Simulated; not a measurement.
Below: the electronic bands of Y2CF2 MXene bilayer, AB.

Level of theory: plane-wave DFT, PBE-D3(BJ), built-in PAW. Run with cutoff 420 eV, 18×18×1 k-mesh, smearing width 0.05 eV, 2 layers, stack Y2CF2 MXene bilayer (AB), PAW set soft 2. The program's warnings: xc potential rough in thin density. Semilocal functionals give gaps that are too small, and excitons are not included. The field series itself is without spin-orbit coupling.

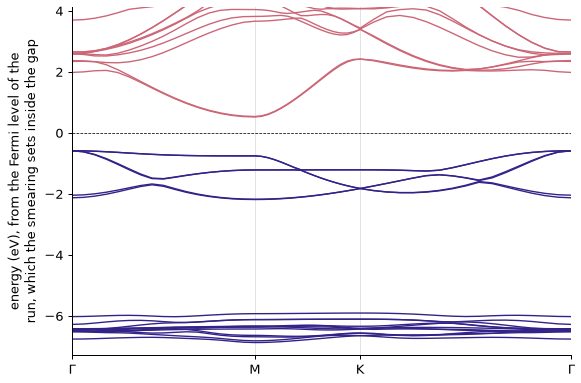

Electronic bands along the path; lines of filled and empty bands in two colours.

Question: Describe the result.

The path shows an indirect gap of 1.11 eV (valence top at Γ, conduction bottom at M). The least direct gap is 1.27 eV. The 80 valence electrons fill 40 bands exactly, which allows a gap.

Measured cost of this study's runs, whether or not they are used above (Y2CF2, 10 atoms), all on 4 threads of Intel Xeon Platinum 8375C at 2.90GHz (Ice Lake), shared host:

| run | level | k-mesh | cutoff | runs | wall time |
| --- | --- | --- | --- | --- | --- |
| cell relaxation | PBE-D3(BJ) | 12×12×1 | 420 eV | 1 | 2 min |
| SCF, bands and DOS | PBE-D3(BJ) | 18×18×1 | 420 eV | 2 | 43 to 48 s each |
| SCF and bands | PBE-D3(BJ) | 18×18×1 | 420 eV | 4 | 30 to 34 s each |
| SCF and bands | PBE, spin-orbit | 12×12×1 | 420 eV | 2 | 99 s to 2.1 min each |
| SCF and bands (altered settings) | PBE-D3(BJ) | 18×18×1 | 450 eV | 1 | 30 s |
| SCF and bands (altered settings) | PBE-D3(BJ) | 18×18×1 | 450.3 eV | 1 | 30 s |

[Hosts, paths, dates, database ids (printed as entryN), source tags and the programs' standing remarks are cut or masked in the printed files.]

[Maps of the electrostatic potential energy from the program leave out the sawtooth potential of an applied field or a dipole correction, so their vacuum need not be flat; planar profiles and work functions include it.]
